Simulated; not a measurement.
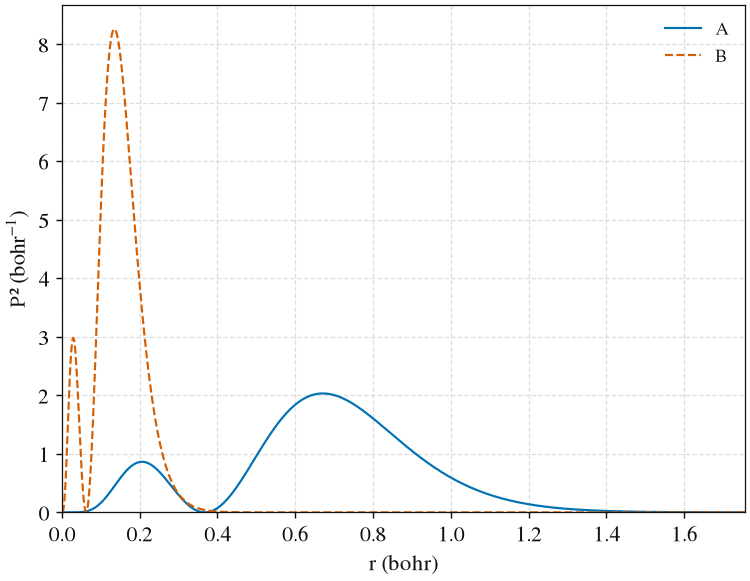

System: Pu³⁵⁺ (Z = 94, 59 electrons), configuration [Ar] 3d10 4s2 4p4 4d10 4f13 5f2. Theory: scalar-relativistic Kohn-Sham, MS2 meta-GGA, spin-unpolarised, spherical densities, finite nucleus (computed with the in-house radial solver).

The plot shows the radial probability densities P² of 3p and 5f.

> Which curve belongs to which orbital?

A is 5f; B is 3p. 3p: outer maximum at 0.135 bohr, ⟨r⟩ = 0.147 bohr, 1 node, eigenvalue −5924 eV; 5f: outer maximum at 0.671 bohr, ⟨r⟩ = 0.676 bohr, 1 node, eigenvalue −862.1 eV.

The run behind this took 0.11 s (wall time) on one thread (processor not recorded).
